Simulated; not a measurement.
```yaml
crystal:
  periodic: [false, false, false]
  atoms:
    - {symbol: C, position_ang: [-0.934292, 1.300547, -1.087009]}
    - {symbol: Zn, position_ang: [0.010071, -0.005029, -0.001978]}
    - {symbol: C, position_ang: [0.954012, -1.310801, 1.083185]}
    - {symbol: H, position_ang: [-1.760759, 0.885071, -1.669895]}
    - {symbol: H, position_ang: [-0.287732, 1.703210, -1.871379]}
    - {symbol: H, position_ang: [-1.283435, 2.139714, -0.479292]}
    - {symbol: H, position_ang: [0.467289, -2.288685, 1.035546]}
    - {symbol: H, position_ang: [1.985540, -1.434885, 0.742646]}
    - {symbol: H, position_ang: [0.983850, -1.004019, 2.132191]}
basis:
  gaussian: {orbitals: def2-TZVPP}
hamiltonian: {xc: pbe, dispersion: d4}
```

Geometry: moved along internal coordinates away from the minimum.

Work out the structure from the coordinates.

The molecule is C₂H₆Zn. SMILES: `[CH3][Zn][CH3]`. Coordination: 2 C tetrahedral; 1 Zn linear.

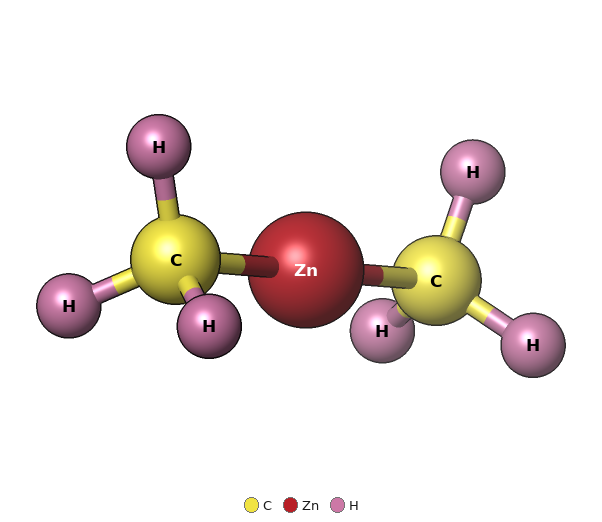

Figure made from data computed with an electronic-structure code.

The run behind this (9 atoms in its input) took 0.45 s on 8 threads (processor not recorded). The program was a development build.
